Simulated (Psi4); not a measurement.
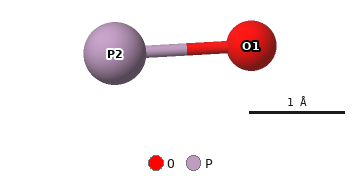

*The input geometry (ball-and-stick view, seen at a tilt; atoms are numbered from 1 in the order of the input).*

# Run report: PO, optimise calculation

The run: optimise calculation of PO (Phosphorus monoxide), multiplicity 2. Method and program: MP2/3-21G, UHF (Psi4 1.11).

The run did not end well. The geometry comes from this level: GFN2-xTB.

The input (calc.in)
```
memory 1600 MB

molecule {
  0 2
  O      0.00000000     0.00000000     0.00000000
  P      0.00000000     0.00000000     2.74972159
  units au
  symmetry c1
}

set globals {
  reference uhf
  puream true
  scf_type df
  num_frozen_docc 6
  g_convergence gau_tight
  geom_maxiter 50
  maxiter 150
}

optimize("mp2/3-21G")
```

Run on 1 thread of Intel Xeon (Granite Rapids), 192 GiB of memory available, shared host.

Run as:
```bash
psi4 calc.in calc.out -n 1
```

Log
```
Psi4 1.11 release

gradient() will perform analytic gradient computation.
    For method 'MP2', SCF Algorithm Type (re)set to DISK_DF.

   => Loading Basis Set <=

    Name: 3-21G
    Role: ORBITAL
    Keyword: BASIS

         ---------------------------------------------------------
                                   SCF
                              UHF Reference
                        1 Threads,   1525 MiB Core
         ---------------------------------------------------------

  ==> Geometry <==

    Molecular point group: c1
    Full point group: C_inf_v

    Geometry (in Bohr), charge = 0, multiplicity = 2:

       Center              X                  Y                   Z               Mass
    ------------   -----------------  -----------------  -----------------  -----------------
         O            0.000000000000     0.000000000000    -1.813319604112    15.994914619570
         P            0.000000000000     0.000000000000     0.936401985888    30.973761998420

  Running in c1 symmetry.

  Rotational constants: A = ************  B =      0.75483  C =      0.75483 [cm^-1]
  Rotational constants: A = ************  B =  22629.23785  C =  22629.23785 [MHz]
  Nuclear repulsion =   43.640781829116015

  Charge       = 0
  Multiplicity = 2
  Electrons    = 23
  Nalpha       = 12
  Nbeta        = 11

  ==> Algorithm <==

  SCF Algorithm Type is DISK_DF.
  DIIS enabled.
  MOM disabled.
  Fractional occupation disabled.
  Guess Type is SAD.
  Energy threshold   = 1.00e-10
  Density threshold  = 1.00e-10
  Integral threshold = 1.00e-12

  ==> Primary Basis <==

  Basis Set: 3-21G
    Blend: 3-21G
    Number of shells: 12
    Number of basis functions: 22
    Number of Cartesian functions: 22
    Spherical Harmonics?: true
    Max angular momentum: 1

   => Loading Basis Set <=

    Name: (3-21G AUX)
    Role: JKFIT
    Keyword: DF_BASIS_SCF

  ==> Integral Setup <==

  ==> DiskDFJK: Density-Fitted J/K Matrices <==

    J tasked:                  Yes
    K tasked:                  Yes
    wK tasked:                  No
    Integrals threads:           1
    Memory [MiB]:             1144
    Algorithm:                Core
    Integral Cache:           SAVE
    Schwarz Cutoff:          1E-12
    Fitting Condition:       1E-10

   => Auxiliary Basis Set <=

  Basis Set: (3-21G AUX)
    Blend: DEF2-UNIVERSAL-JKFIT
    Number of shells: 63
    Number of basis functions: 205
    Number of Cartesian functions: 248
    Spherical Harmonics?: true
    Max angular momentum: 4

  Minimum eigenvalue in the overlap matrix is 9.9820185764E-02.
  Reciprocal condition number of the overlap matrix is 3.4729528160E-02.
    Using symmetric orthogonalization.

  ==> Pre-Iterations <==

  SCF Guess: Superposition of Atomic Densities via on-the-fly atomic UHF (no occupation information).

   -------------------------
    Irrep   Nso     Nmo
   -------------------------
     A         22      22
   -------------------------
    Total      22      22
   -------------------------

  ==> Iterations <==

                           Total Energy        Delta E     RMS |[F,P]|

   @DF-UHF iter SAD:  -412.73686623044563   -4.12737e+02   0.00000e+00
   @DF-UHF iter   1:  -413.31140681507543   -5.74541e-01   1.76940e-02 DIIS/ADIIS
   @DF-UHF iter   2:  -413.32186730000478   -1.04605e-02   1.89684e-02 DIIS/ADIIS
   @DF-UHF iter   3:  -413.38502070926825   -6.31534e-02   1.14251e-03 DIIS/ADIIS
   @DF-UHF iter   4:  -413.38567880678193   -6.58098e-04   4.87161e-04 DIIS/ADIIS
   @DF-UHF iter   5:  -413.38579510581582   -1.16299e-04   1.32541e-04 DIIS/ADIIS
   @DF-UHF iter   6:  -413.38582240273274   -2.72969e-05   9.00711e-05 DIIS
   @DF-UHF iter   7:  -413.38583827123608   -1.58685e-05   8.81402e-05 DIIS
   @DF-UHF iter   8:  -413.38583757081466    7.00421e-07   8.80168e-05 DIIS
   @DF-UHF iter   9:  -413.38569304288478    1.44528e-04   7.73284e-05 DIIS
[... 131 lines of further cycles ...]
   @DF-UHF iter 141:  -413.38559699836907   -3.34521e-05   1.01077e-04 DIIS/ADIIS
   @DF-UHF iter 142:  -413.38552711937717    6.98790e-05   1.16607e-04 DIIS/ADIIS
   @DF-UHF iter 143:  -413.38562121319234   -9.40938e-05   1.32148e-04 DIIS/ADIIS
   @DF-UHF iter 144:  -413.38559900991265    2.22033e-05   1.02351e-04 DIIS/ADIIS
   @DF-UHF iter 145:  -413.38560138623137   -2.37632e-06   1.03086e-04 DIIS/ADIIS
   @DF-UHF iter 146:  -413.38565599282816   -5.46066e-05   1.70452e-04 DIIS/ADIIS
   @DF-UHF iter 147:  -413.38560463358863    5.13592e-05   1.57846e-04 DIIS/ADIIS
   @DF-UHF iter 148:  -413.38560557493929   -9.41351e-07   1.61089e-04 DIIS/ADIIS
   @DF-UHF iter 149:  -413.38559811782198    7.45712e-06   1.55166e-04 DIIS/ADIIS
   @DF-UHF iter 150:  -413.38557883761177    1.92802e-05   1.52773e-04 DIIS/ADIIS

PsiException: Could not converge SCF iterations in 150 iterations.

  Failed to converge.

psi4.driver.p4util.exceptions.SCFConvergenceError: Could not converge SCF iterations in 150 iterations.

Printing out the relevant lines from the Psithon --> Python processed input file:
    core.set_global_option("SCF_TYPE", "df")
    core.set_global_option("NUM_FROZEN_DOCC", 6)
    core.set_global_option("G_CONVERGENCE", "gau_tight")
    core.set_global_option("GEOM_MAXITER", 50)
    core.set_global_option("MAXITER", 150)
--> optimize("mp2/3-21G")

!-------------------------------------------------------!
!                                                       !
!  Could not converge SCF iterations in 150 iterations. !
!                                                       !
!-------------------------------------------------------!

    Psi4 run time: 0:00:01.44
```

Outcome

- outcome: not converged
- wall time: 2.2 s
- peak memory: 0.2 GiB

Diagnosis

The run did not converge: “Could not converge SCF iterations in 150 iterations.” Its last values aren't those of a finished run.
